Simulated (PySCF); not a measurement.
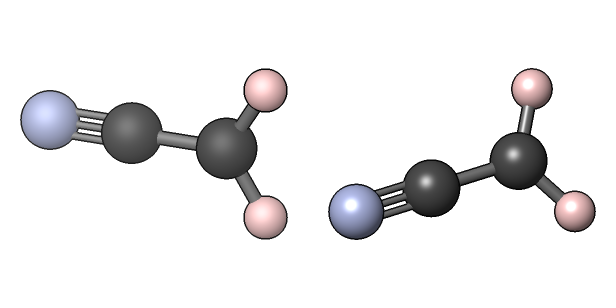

Both panels show the same species. Colours: carbon dark grey, nitrogen light blue, hydrogen pink.

State: charge −1, singlet. Computed geometry: PBE0-D3(BJ)/def2-SVP optimisation. No frequency run is at hand to confirm it as a minimum.

> Which formula does it have?

C2H2N(-), 5 atoms: 2 carbon, 2 hydrogen and 1 nitrogen.

> Name some functional groups or characteristic bonds that it holds.

Among them: nitrile.

> What is its SMILES?

[CH2-]C#N

> How many bonds of each kind are drawn?

2 C–H, 1 C–C, 1 C–N.

More results for the same structure follow; atom numbers are the same in all pictures, views and colours differ.

Geometry

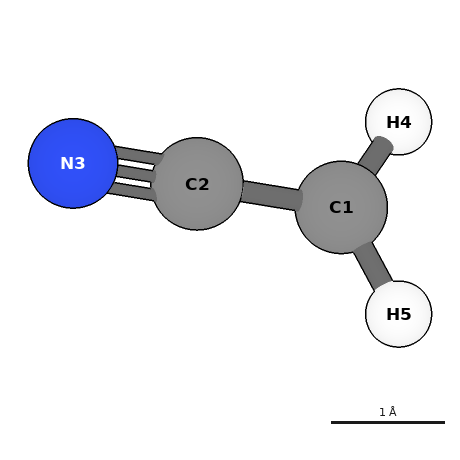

The atoms are numbered. No frequency run is at hand to confirm it as a minimum.

> How are the neighbours of atom 2 arranged?

C2 has 2 neighbours (C1 at 1.38, N3 at 1.19 Å); the arrangement is linear.

> What is the geometry at C1?

C1 has 3 neighbours (C2 at 1.38, H4 at 1.09, H5 at 1.09 Å); the arrangement is trigonal planar.

Quadrupole coupling

No frequency run is at hand to confirm it as a minimum. Electric field gradients from the ground-state density, PBE0/pcSseg-1 in chloroform (IEF-PCM) (PySCF 2.14.0), non-relativistic apart from any core potentials.

Give the largest field-gradient component, the quadrupole coupling constant and the asymmetry for 14N at N3 (Q = 20.44 mb).

```csv
atom,V_zz (a.u.),e²qQ/h (MHz),η
N3,0.772,3.71,0.25
```

Electronic properties

No frequency run is at hand to confirm it as a minimum. Level of theory: ωB97X-D/def2-SVPD in chloroform (IEF-PCM) (PySCF 2.14.0).

Computed properties:

- HOMO energy (Kohn–Sham orbital): −5.25 eV
- mean static polarisability: 52.8 bohr³

Charges

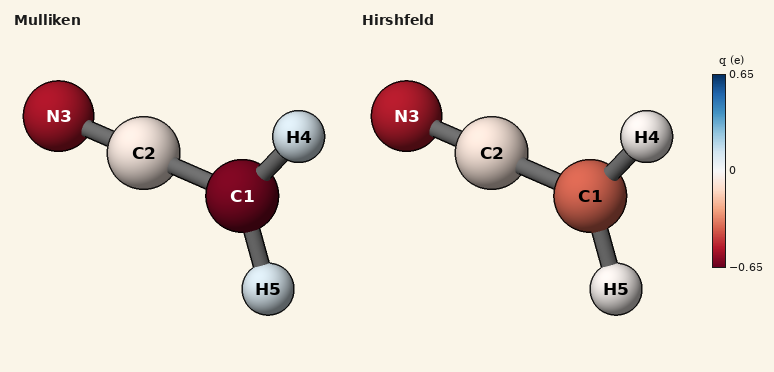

Atomic charges of one calculation by 2 schemes, on one colour scale. No frequency run is at hand to confirm it as a minimum. Computed with PBE0/pcSseg-1 in chloroform (IEF-PCM) (PySCF 2.14.0).

> Which scheme gives the most polar picture (largest mean size of the charges)?

The Mulliken charges are the largest in size here.

> On which atom do the schemes disagree most?

On C1 (from −0.61 to −0.37 e).

List the charges (e), one line for each set of equivalent atoms.

```csv
atom,Mulliken,Hirshfeld
C1,−0.61,−0.37
C2,−0.06,−0.08
N3,−0.53,−0.51
"H4, H5",0.10,−0.02
```

Mulliken values depend strongly on the basis set and can even reverse the polarity of a bond.

Wall-clock times with 5 atoms in the input: TDDFT wB97X-D/def2-SVPD, 6.8 s; PBE0/pcSseg-1 NMR shielding, 8.2 s; PBE0-D3(BJ)/def2-SVP geometry optimisation, 9.1 s. They ran on one thread (processor not recorded). Each time covers all that its run computed.
